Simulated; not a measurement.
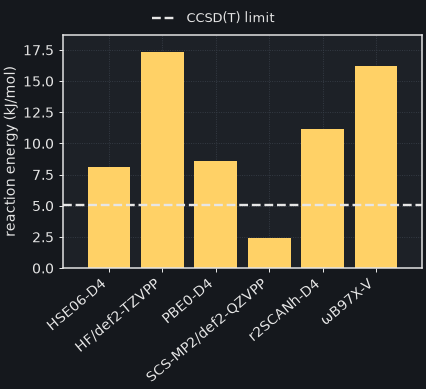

Electronic reaction energy of ZrCl₄ ([Cl][Zr]([Cl])([Cl])[Cl]) + HI (I) → ZrICl₃ ([Cl][Zr]([Cl])([Cl])[I]) + HCl (Cl) (SMILES in brackets) at several levels (functionals in def2-TZVPP unless a basis is named), isolated molecules at PBE0-D4 triple-zeta geometries, minima by their frequencies, no zero-point or thermal terms. The line is frozen-core CCSD(T) at the basis limit (MP2 extrapolated from triple and quadruple zeta, plus CCSD(T) less MP2 in a smaller set). The distance of SCS-MP2/def2-QZVPP to the limit includes basis error. Core potentials past Kr.

**What do zero-point energy and temperature add?**

Zero-point change 2.5 kJ/mol; at 298.15 K and 1 bar the CCSD(T) limit plus thermal terms gives an enthalpy of reaction of 8.4 and a free energy of 5.0 kJ/mol (harmonic PBE0-D4 modes, ideal gas).

**What range do the values span, the line included?**

From 2.4 kJ/mol (SCS-MP2/def2-QZVPP) to 17.3 kJ/mol (HF/def2-TZVPP).

Known limits of this run: outer-core shells are correlated without core-valence functions, which makes the correlated values less sure; spin-orbit coupling is left out, and with I it can shift these values.
